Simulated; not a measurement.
# The crystal structure of GaH₃

GaH₃ (space group Pm3̄m, No. 221), a = 3.437 Å. This is the relaxed structure, by LDA.

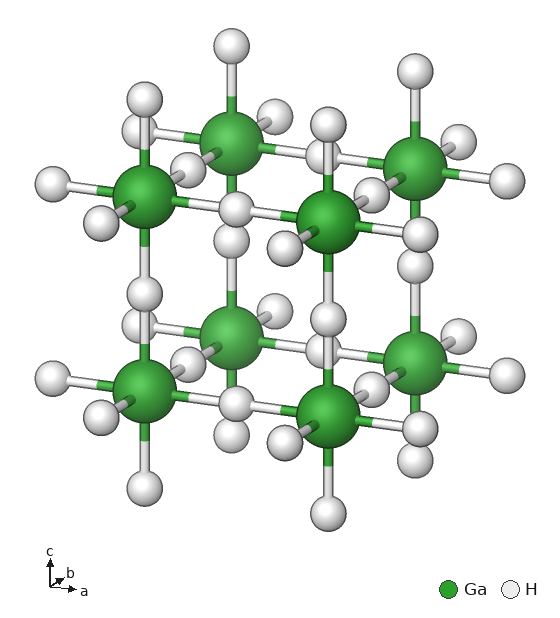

Atoms beyond the cell are drawn where they complete the neighbours of those inside.

Each Ga has six H neighbours, 1.72 Å away, at the corners of a regular octahedron. The GaH₆ octahedra share corners with one another. Each H is bound to two Ga. Taken together, the bonds run through the whole crystal in three dimensions.

With 1 formula unit in a cell of 40.6 Å³ the density is 2.97 g/cm³. This arrangement was built for the calculation; it isn't taken from a measured crystal.

Measured cost: 1.3 s on 4 threads of Arm Neoverse V2, shared host (cell relaxation, LDA, GaH3, 4 atoms, k-mesh 10×10×10, cutoff 420 eV).
